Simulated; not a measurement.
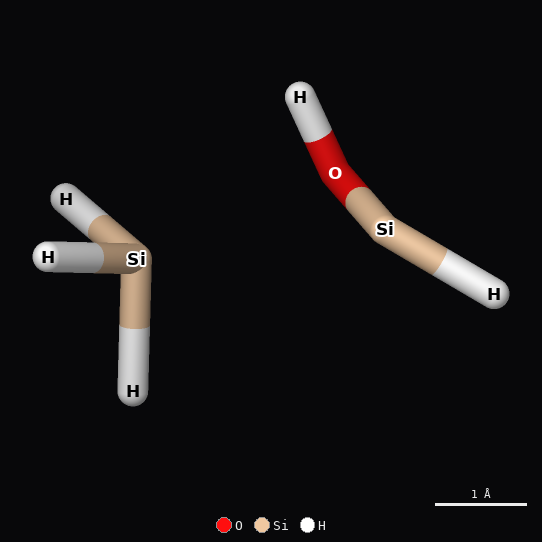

The structure as it stands in the input.

Input:

```yaml
crystal:
  periodic: [false, false, false]
  atoms:
    - {symbol: O, position_ang: [-0.790131, 1.092958, -0.008112]}
    - {symbol: Si, position_ang: [-1.405063, 0.438952, -1.509168]}
    - {symbol: Si, position_ang: [0.732904, -0.620618, 0.683495]}
    - {symbol: H, position_ang: [-2.817548, 0.362400, -1.384959]}
    - {symbol: H, position_ang: [-0.048136, 1.609084, -0.360189]}
    - {symbol: H, position_ang: [1.616861, -0.118921, 1.802396]}
    - {symbol: H, position_ang: [1.724884, -1.250186, -0.274584]}
    - {symbol: H, position_ang: [0.088771, -1.842157, 1.298701]}
basis:
  gaussian: {orbitals: def2-SVPD}
total_charge: -1
hamiltonian: {xc: pbe, dispersion: d4}
relax: {f_tol: 0.03, max_steps: 250}
```

Command:

```sh
dft run in.yaml --threads 2 --pin off --events-out ev --progress --plain --max-ram 4352MiB
```

What the program printed (its end):

```
mean field -17866.70518501 eV, -656.5893050614 hartree, gradient 1.4e-5 eV, S^2 0.000000; 2 other end points of the search recorded, 0 dependent functions left out
the calculation of the forces begins
reference -17866.70523026 eV, -656.5893067244 hartree; 21, 21 occupied and 90, 90 virtual orbitals, 961 factors
Total energy: -17866.87416460 eV, -656.5955149468 hartree
Atom 0 at    -1.268672     1.139961    -0.409100 Å, force     0.028825    -0.023594     0.014280 eV/Å
Atom 1 at    -2.020630     0.340900    -1.667815 Å, force    -0.013331     0.011208    -0.005674 eV/Å
Atom 2 at     1.055074    -0.646405     0.841968 Å, force    -0.006284     0.002958     0.000687 eV/Å
Atom 3 at    -3.043484     1.499894    -1.999737 Å, force     0.009103    -0.011802     0.003188 eV/Å
Atom 4 at    -0.472267     0.543004     0.032400 Å, force    -0.009636     0.013931    -0.005271 eV/Å
Atom 5 at     2.018011    -0.012179     1.871821 Å, force    -0.005214    -0.003540    -0.003699 eV/Å
Atom 6 at     2.127926    -1.277577    -0.071929 Å, force    -0.003169     0.003665    -0.000213 eV/Å
Atom 7 at     0.706584    -1.916087     1.649973 Å, force    -0.000294     0.007176    -0.003297 eV/Å
Dipole moment:    -0.664570     0.269114    -0.508523 e Å
```

Timing: a run of the calculation behind this (8 atoms in its input) took 41 s (wall time) on 2 threads of Intel Xeon Platinum 8259CL. The host was shared, and the program was a development build.
